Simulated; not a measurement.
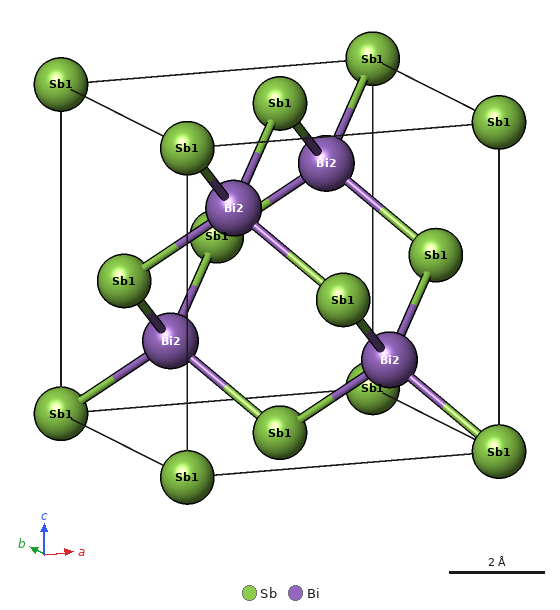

The starting point is a crystal of BiSb (a generated structure, set up in F-43m). A ball-and-stick model of the conventional cell (4 times the calculation's cell), seen slightly off an axis. Lengths and directions refer to the drawn axes.

The calculation used an electronic-structure code, DFT, PBE, all-electron PAW with datasets made for the crystal, scalar-relativistic. Settings: plane-wave cutoff 240 eV; k-point mesh 10 × 10 × 10; occupations fermi dirac; smearing width 0.08 eV; no spin polarisation.

Now this is done to it. All lengths are scaled by −1.7 % (volume −5.0 %), the atoms keeping their fractional coordinates. No relaxation follows.

Q: What is the effect?

A: The energy rises by 12.7 meV per atom. The pressure goes from 0.1 to 1.8 GPa. All forces vanish by symmetry. Near-neighbour distances before and after: Bi–Sb 3.091 → 3.039 Å. The space group stays F-43m (No. 216).

Drawn alike, the variant:

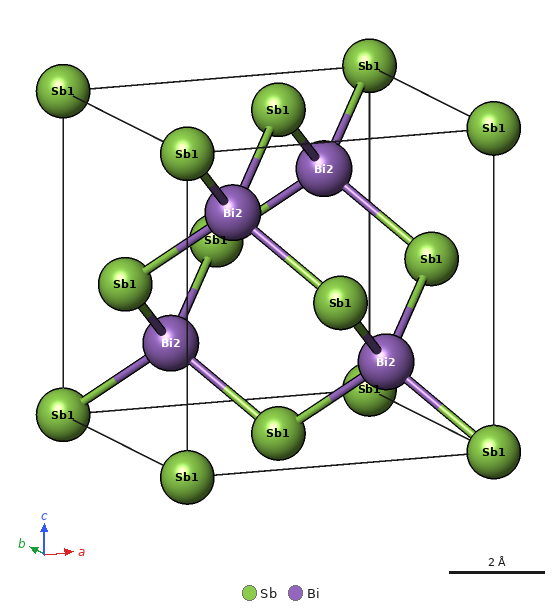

Run times: of two timed runs behind this (inputs of 2 atoms), the shorter took 20 s of wall time and the longer 34 s, on one thread (processor not recorded). The program was a development build.
